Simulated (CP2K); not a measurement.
# 2-mercaptopyridine: bond lengths and angles

2-mercaptopyridine (C₅H₅NS), its geometry optimised with PBE in CP2K. Hydrogen atoms carry no label.

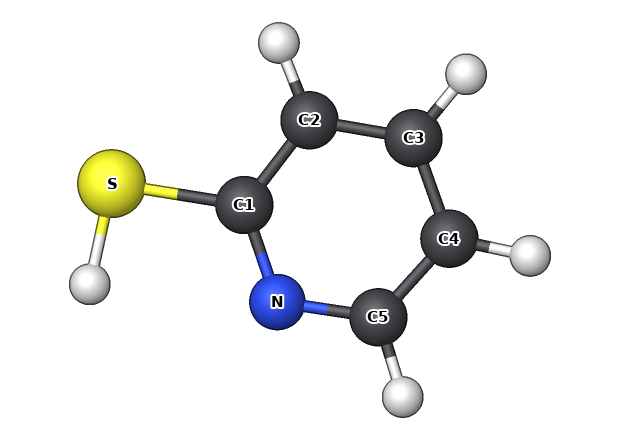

All atoms other than hydrogen lie in one plane, to within 0.01 Å. Among the bonds without hydrogen the shortest is a C–N bond with 1.343 Å, the longest an S–C bond with 1.771 Å.

| bond | length (Å) |
| --- | --- |
| S–C1 | 1.771 |
| C1–C2 | 1.408 |
| C1–N | 1.343 |
| C2–C3 | 1.391 |
| C3–C4 | 1.399 |
| C4–C5 | 1.395 |
| C5–N | 1.346 |

| angle | degrees |
| --- | --- |
| S–C1–C2 | 118.7 |
| S–C1–N | 117.8 |
| C2–C1–N | 123.4 |
| C1–C2–C3 | 118.1 |
| C2–C3–C4 | 119.2 |
| C3–C4–C5 | 118.1 |
| C4–C5–N | 123.9 |
| C1–N–C5 | 117.2 |

The run (CP2K, relaxation, PBE, C5H5NS, 12 atoms, basis TZV2P-MOLOPT) took 5.6 min on 2 threads of Arm Neoverse V1, shared host.
